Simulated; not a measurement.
# Gap series from V(100) / 4.0 Å vacuum / V(100), part 2 of 2

Wanted: the decay constant and apparent barrier from a series of gaps about V(100) / 4.0 Å vacuum / V(100).

unnamed code; plane-wave DFT, PBE, PAW files; density and current solved under bias between two reservoirs (Landauer), atoms on ideal sites; PAW set soft_1.

So far. Step 2 (The sweep at 4.0 Å): I/V at 0.4 V is 0.2822 G0 per cell. The conductance at 0 V is 1.3 times that: the 0 V transmission averaged over ±0.2 eV is 0.37; the step from there to 0.28 is the change of the transmission under bias.

## (3) Gap of 5.5 Å, plane to plane

The gap changes to 5.5 Å.

The cell differs from the one that the last finished run ended in (c 63.390 → 64.890 Å).

File input.yaml:

```yaml
crystal:
  lattice:
    - [3.026, 0.0, 0.0]
    - [0.0, 3.026, 0.0]
    - [0.0, 0.0, 64.89]
  atoms:
    - { symbol: V, position: [0.0, 0.0, 0.1078748652] }
    - { symbol: V, position: [0.5, 0.5, 0.1311912467] }
    - { symbol: V, position: [0.0, 0.0, 0.1545076283] }
    - { symbol: V, position: [0.5, 0.5, 0.1778240099] }
    - { symbol: V, position: [0.0, 0.0, 0.2011403914] }
    - { symbol: V, position: [0.5, 0.5, 0.224456773] }
    - { symbol: V, position: [0.0, 0.0, 0.2477731546] }
    - { symbol: V, position: [0.5, 0.5, 0.2710895361] }
    - { symbol: V, position: [0.0, 0.0, 0.2944059177] }
    - { symbol: V, position: [0.5, 0.5, 0.3177222993] }
    - { symbol: V, position: [0.0, 0.0, 0.3410386808] }
    - { symbol: V, position: [0.5, 0.5, 0.3643550624] }
    - { symbol: V, position: [0.0, 0.0, 0.387671444] }
    - { symbol: V, position: [0.5, 0.5, 0.4109878256] }
    - { symbol: V, position: [0.0, 0.0, 0.4343042071] }
    - { symbol: V, position: [0.5, 0.5, 0.4576205887] }
    - { symbol: V, position: [0.5, 0.5, 0.5423794113] }
    - { symbol: V, position: [0.0, 0.0, 0.5656957929] }
    - { symbol: V, position: [0.5, 0.5, 0.5890121744] }
    - { symbol: V, position: [0.0, 0.0, 0.612328556] }
    - { symbol: V, position: [0.5, 0.5, 0.6356449376] }
    - { symbol: V, position: [0.0, 0.0, 0.6589613192] }
    - { symbol: V, position: [0.5, 0.5, 0.6822777007] }
    - { symbol: V, position: [0.0, 0.0, 0.7055940823] }
    - { symbol: V, position: [0.5, 0.5, 0.7289104639] }
    - { symbol: V, position: [0.0, 0.0, 0.7522268454] }
    - { symbol: V, position: [0.5, 0.5, 0.775543227] }
    - { symbol: V, position: [0.0, 0.0, 0.7988596086] }
    - { symbol: V, position: [0.5, 0.5, 0.8221759901] }
    - { symbol: V, position: [0.0, 0.0, 0.8454923717] }
    - { symbol: V, position: [0.5, 0.5, 0.8688087533] }
    - { symbol: V, position: [0.0, 0.0, 0.8921251348] }
kpoints:
  mp_grid: { grid: [6, 6, 1] }
hamiltonian:
  xc: pbe
  pseudopotentials: { kind: paw, paw: { folder: soft_1 } }
scf:
  occupations: { method: fermi_dirac, width: 0.1 }
  max_iter: 80
output:
  current_voltage:
    leads: [[7, 9], [23, 25]]
    bias: [0.4, 0.8]
    kmesh: [14, 14]
    de: 0.036
    electrode_ends: [15, 16]
  write_potential: true
  write_density: true
  volumetric_format: npy
```

On the command line:

```console
$ dft run input.yaml --threads 4 --pin off --max-ram 15360MiB --backend cpu --events-out ev --progress --plain --runs-dir out
```

Numbers of over 12 decimals in the logs are rounded to 6 here.

Output:

```text
[...]
Crystal: 32 atoms, lattice volume = 594.177 Å³
Basis set: ecut = 420 eV, 11457 PW (Γ)
Bands: 250, of which v1, the nominal top of the filled ones, is band 208 counted from 1 (207 counted from 0)
Symmetry: 16 space group operations
[...]
k-points: 10 of 36
[...]
SCF iter   1: F=—  HF=-93218.789951 eV  |F-HF|=—  |Δ(HF+E_count)|=         —  Δρ=1.10e-1  dr2=1.55e3  ethr=3.10e-3  ⟨swp⟩=8.5  Hψ=10187  notcnv=0
[...]
SCF iter  17: F=-93191.823866 eV  HF=-93191.823866 eV  |F-HF|=8.31e-8  |Δ(HF+E_count)|=   6.14e-9  Δρ=1.26e-6  dr2=8.86e-8  ethr=2.40e-11  ⟨swp⟩=22.7  Hψ=11130  notcnv=0
SCF 1 converged in 17 iterations: F = -93191.823866 eV  dr2 = 8.86e-8
[...]
bias +0 V, iteration  1: dr2 2.40e-1 eV, mean Fermi level 11.1439 eV
bias +0 V, iteration  2: dr2 2.21e-3 eV, mean Fermi level 11.1450 eV
bias +0 V, iteration  3: dr2 6.89e-4 eV, mean Fermi level 11.1435 eV
bias +0 V, iteration  4: dr2 6.77e-5 eV, mean Fermi level 11.1444 eV
bias +0 V, iteration  5: dr2 2.78e-5 eV, mean Fermi level 11.1445 eV
bias +0 V, iteration  6: dr2 6.07e-6 eV, mean Fermi level 11.1445 eV
bias +0 V, iteration  7: dr2 1.91e-7 eV, mean Fermi level 11.1446 eV
bias +0 V, iteration  8: dr2 2.61e-8 eV, mean Fermi level 11.1446 eV
bias +0.4 V, iteration  1: dr2 2.13e3 eV, mean Fermi level 11.1608 eV
bias +0.4 V, iteration  2: dr2 2.50e2 eV, mean Fermi level 11.1477 eV
bias +0.4 V, iteration  3: dr2 2.80e1 eV, mean Fermi level 11.1420 eV
bias +0.4 V, iteration  4: dr2 5.97e-2 eV, mean Fermi level 11.1449 eV
bias +0.4 V, iteration  5: dr2 2.43e-3 eV, mean Fermi level 11.1448 eV
bias +0.4 V, iteration  6: dr2 2.42e-4 eV, mean Fermi level 11.1445 eV
bias +0.4 V, iteration  7: dr2 9.77e-5 eV, mean Fermi level 11.1443 eV
bias +0.4 V, iteration  8: dr2 5.49e-6 eV, mean Fermi level 11.1443 eV
bias +0.4 V, iteration  9: dr2 4.91e-7 eV, mean Fermi level 11.1442 eV
bias +0.4 V, iteration 10: dr2 4.15e-8 eV, mean Fermi level 11.1442 eV
bias +0.8 V, iteration  1: dr2 2.00e-1 eV, mean Fermi level 11.1442 eV
bias +0.8 V, iteration  2: dr2 4.69e-2 eV, mean Fermi level 11.1438 eV
bias +0.8 V, iteration  3: dr2 6.36e-3 eV, mean Fermi level 11.1434 eV
bias +0.8 V, iteration  4: dr2 1.31e-3 eV, mean Fermi level 11.1434 eV
bias +0.8 V, iteration  5: dr2 7.36e-5 eV, mean Fermi level 11.1434 eV
bias +0.8 V, iteration  6: dr2 3.15e-5 eV, mean Fermi level 11.1434 eV
bias +0.8 V, iteration  7: dr2 1.32e-5 eV, mean Fermi level 11.1434 eV
bias +0.8 V, iteration  8: dr2 2.66e-6 eV, mean Fermi level 11.1434 eV
bias +0.8 V, iteration  9: dr2 2.85e-7 eV, mean Fermi level 11.1434 eV
bias +0.8 V, iteration 10: dr2 7.96e-8 eV, mean Fermi level 11.1434 eV
transmission: 114 of 1080 steps passed
transmission: 218 of 1080 steps passed
[...]
transmission: 1080 of 1080 steps passed
[...]
SCF converged after 17 iterations
Free energy (F): -93191.823866 eV
[...]
Internal energy: -93190.003810 eV  (E = F + TS)
E sigma→0 (E₀):  -93190.913838 eV
Entropy (-TS):   -1.820056 eV (-56.877 meV/atom)
Fermi energy:    11.140572 eV
[...]
--- Band table (eV; the first three rows and the last of 10) ---
  k-point 0: bands = [... 204 lower, 11.5430, 11.5565, 11.5565, 11.5565, 11.5565, 11.5820, 11.5820, 11.6569, ... 38 higher]
  k-point 1: bands = [... 204 lower, 11.3170, 11.3282, 11.4117, 11.4159, 11.4553, 11.4554, 11.4840, 11.4851, ... 38 higher]
  k-point 2: bands = [... 204 lower, 11.2241, 11.2253, 11.3361, 11.3399, 11.3628, 11.3628, 11.3639, 11.3640, ... 38 higher]
  k-point 9: bands = [... 204 lower, 11.0337, 11.0337, 11.0352, 11.0352, 11.4605, 11.4605, 11.4625, 11.4625, ... 38 higher]
--- Current–voltage curve ---
[...]
electrodes : end at 29.70 and 35.19 Å
  density    : 499 bands, filled at a thermal energy of 1.000e-1 eV; current at 300 K
[...]
At 0 V the conductance is 7.6915e-6 S, 8.3999e13 S/m².
```

The job ended after 12 min (4 threads of Intel Xeon Platinum 8488C (Sapphire Rapids), shared host; peak memory 8.3 GiB; 47 min of CPU time).

Numbers from this step:

| Property | Result |
| --- | --- |
| free energy | -93191.8239 eV |
| energy at zero smearing | -93190.9138 eV |
| Fermi energy | 11.14 eV |
| conductance at 0 V | 8.40e13 S/m² |
| conductance at 0 V per cell | 0.09927 G₀ |
| current at 0.4 V | 2.19e-6 A |
| voltage drop at 0.4 V | 0.3888 V |
| current at 0.8 V | 4.08e-6 A |
| voltage drop at 0.8 V | 0.7798 V |
| I/V at the lowest positive bias, per cell | 0.07070 G₀ |

Cell area 9.157 Å². Current through one cell, I against bias:

| bias (V) | current through one cell, I (μA) |
| --- | --- |
| 0.000 | 0 |
| 0.400 | 2.19 |
| 0.800 | 4.08 |

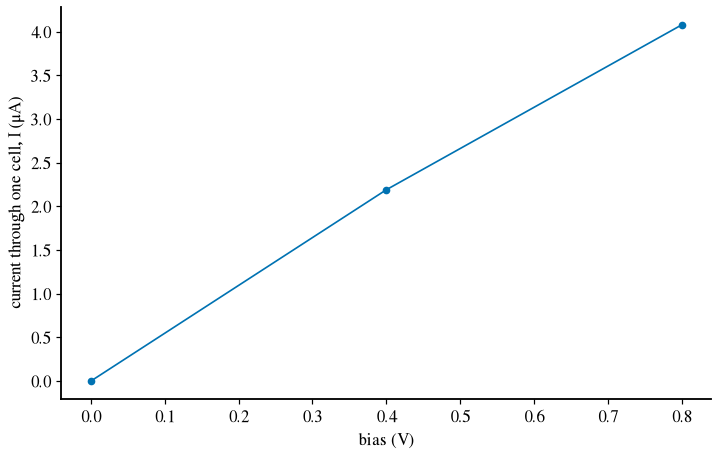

Current through one cell, I, plotted against bias.

Curves for up to five of the biases; the window between the two Fermi levels is ±V/2. The transmission per spin, zone mean by energy, zero at the mean Fermi level; read off at these points:

| energy (eV) | 0 V | 0.4 V | 0.8 V |
| --- | --- | --- | --- |
| -0.684 | - | - | 0.0147 |
| -0.576 | - | - | 0.0587 |
| -0.468 | - | 0.0908 | 0.0318 |
| -0.360 | - | 0.0464 | 0.0457 |
| -0.252 | 0.0663 | 0.0663 | 0.0435 |
| -0.144 | 0.0884 | 0.0754 | 0.0766 |
| -0.108 | 0.100 | 0.0586 | 0.115 |
| -0.036 | 0.0937 | 0.0552 | 0.145 |
| 0.000 | 0.100 | 0.0465 | 0.0753 |
| 0.036 | 0.104 | 0.0744 | 0.0380 |
| 0.144 | 0.137 | 0.0668 | 0.0567 |
| 0.216 | 0.177 | 0.0563 | 0.0491 |
| 0.252 | 0.157 | 0.0757 | 0.0843 |
| 0.360 | - | 0.126 | 0.102 |
| 0.468 | - | 0.127 | 0.106 |
| 0.576 | - | - | 0.166 |
| 0.684 | - | - | 0.0735 |

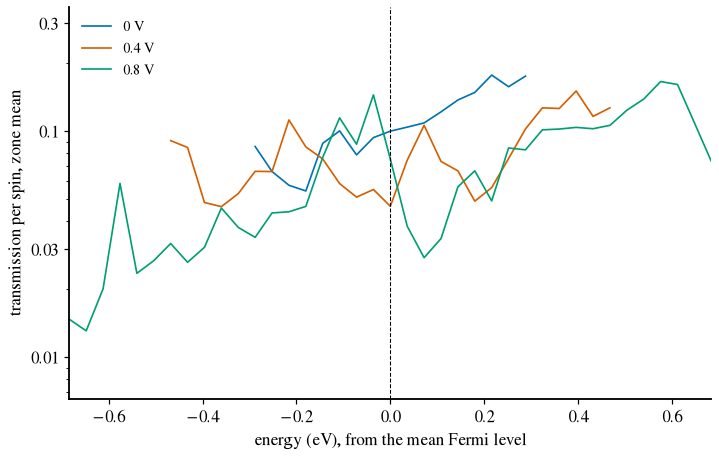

Transmission per spin, zone mean, plotted against energy.

The open channels of the leads at 0 V, zone mean by energy, zero at the Fermi level:

| energy (eV) | channels left | channels right |
| --- | --- | --- |
| -0.288 | 2.65 | 2.65 |
| -0.252 | 2.83 | 2.83 |
| -0.216 | 2.93 | 2.93 |
| -0.180 | 2.81 | 2.81 |
| -0.144 | 2.81 | 2.81 |
| -0.108 | 2.73 | 2.73 |
| -0.072 | 2.65 | 2.65 |
| -0.036 | 2.59 | 2.59 |
| 0.000 | 2.51 | 2.51 |
| 0.036 | 2.34 | 2.34 |
| 0.072 | 2.30 | 2.30 |
| 0.108 | 2.28 | 2.28 |
| 0.144 | 2.12 | 2.12 |
| 0.180 | 2.08 | 2.08 |
| 0.216 | 1.91 | 1.91 |
| 0.252 | 1.83 | 1.83 |
| 0.288 | 1.69 | 1.69 |

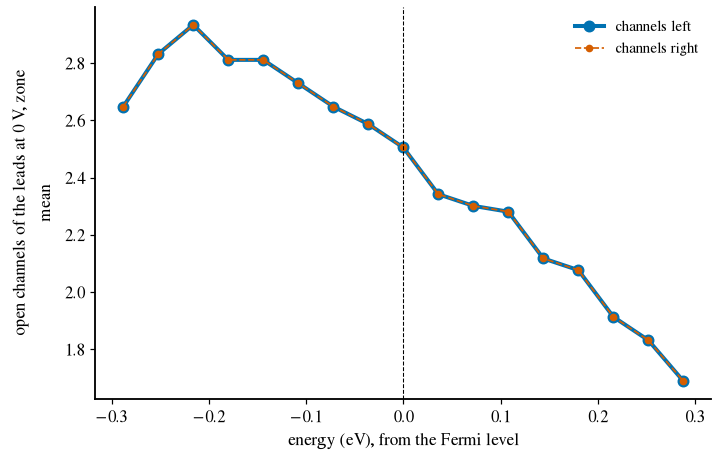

Open channels of the leads at 0 V, zone mean, plotted against energy.

The Hartree potential energy less that at 0 V, planar mean by z:

| z (Å) | 0.4 V (eV) | 0.8 V (eV) |
| --- | --- | --- |
| 0 | 5.9e-4 | 3.0e-5 |
| 5 | 0.196 | 0.392 |
| 10 | 0.200 | 0.399 |
| 15 | 0.199 | 0.397 |
| 20 | 0.195 | 0.388 |
| 25 | 0.194 | 0.388 |
| 30 | 0.181 | 0.377 |
| 35 | -0.175 | -0.333 |
| 40 | -0.197 | -0.398 |
| 45 | -0.197 | -0.398 |
| 50 | -0.200 | -0.400 |
| 55 | -0.200 | -0.401 |
| 60 | -0.194 | -0.390 |

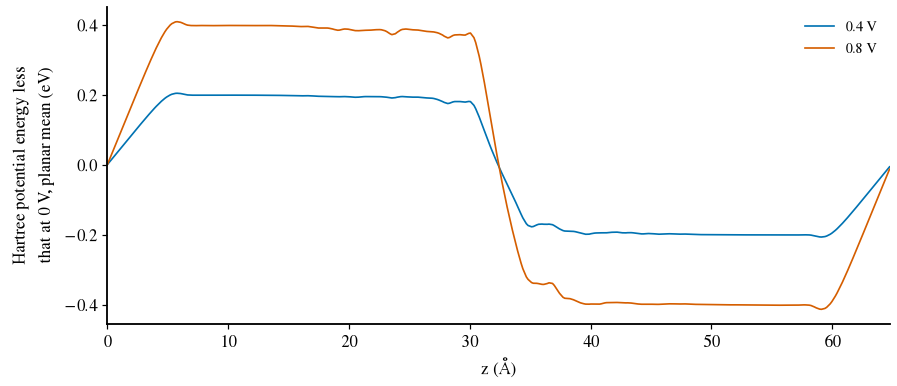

Hartree potential energy less that at 0 V, planar mean against z.

I/V at 0.4 V is 0.07070 G0 per cell, against 0.2822 at 4 Å. The conductance at 0 V is 1.4 times that: the 0 V transmission averaged over ±0.2 eV is 0.10; the step from there to 0.071 is the change of the transmission under bias.

By hand for the two widest gaps: β = ln(0.282/0.0707) / (5.5 − 4) Å = 0.923 Å⁻¹, and ħ²β²/8m = 0.9525 eV Å² × β² = 0.811 eV.

## (4) Differences of the sweep at 4.0 Å

This step: plane-wave DFT, PBE, PAW files; density and current solved under bias between two reservoirs (Landauer), differences of the sweep; PAW set soft_1.

dI/dV by differences against bias:

| bias (V) | dI/dV by differences (G0 a cell) |
| --- | --- |
| 0.200 | 0.282 |
| 0.600 | 0.0684 |

## (5) Differences of the sweep at 5.5 Å

Table of dI/dV by differences by bias:

| bias (V) | dI/dV by differences (G0 a cell) |
| --- | --- |
| 0.200 | 0.0707 |
| 0.600 | 0.0609 |

## (6) The decay with the gap

This step: plane-wave DFT, PBE, PAW files; density and current solved under bias between two reservoirs (Landauer), atoms on ideal sites; fit of ln against the gap; PAW set soft_1.

Table of conductance at 0 V by gap:

| gap (Å) | conductance at 0 V (S/m²) |
| --- | --- |
| 4.000 | 3.2e14 |
| 5.500 | 8.4e13 |

Table of current at 0.8 V by gap:

| gap (Å) | current at 0.8 V (μA) |
| --- | --- |
| 4.000 | 10.9 |
| 5.500 | 4.08 |

## (7) Outcome

```json
{
  "I/V at 0.4 V, gap 4 Å": "0.2822 G0 per cell",
  "I/V at 0.4 V, gap 5.5 Å": "0.07070 G0 per cell",
  "decay constant β between the two widest gaps": "0.923 Å⁻¹",
  "apparent barrier ħ²β²/8m from the widest gaps": "0.811 eV"
}
```

What this shows: Between the two widest gaps the current (at 0.4 V) falls by a factor of 2.5 per ångström (β = 0.92 Å⁻¹), an apparent barrier of 0.81 eV. The gaps are counted from plane to plane of nuclei. That is far under a work function; overlap of the surface potentials can't be assumed to explain it, and resonant states of the two faces may carry the current. The conductance at 0 V is 1.3 times I/V at 4 Å and 1.4 times I/V at 5.5 Å. At 5.5 Å the 0 V transmission averaged over ±0.2 eV is 0.10; the step from there to 0.071 is the change of the transmission under bias. The decay is taken from the current. At 0.8 V the share of the bias that falls between the cuts in the two leads rises from 94 % at 4 Å to 97.5 % at 5.5 Å. On every other k-point the current at 5.5 Å differs by up to 30 % (at 0.4 V), so the mesh isn't converged.

[Logs are printed without paths, hosts, clocks, repeated set-up lines and the standing remarks that a program may print on its own settings, such as how far it seeks lower states.]

[Hosts, paths, dates, database ids (printed as entryN), source tags and the programs' standing remarks are cut or masked in the printed files.]
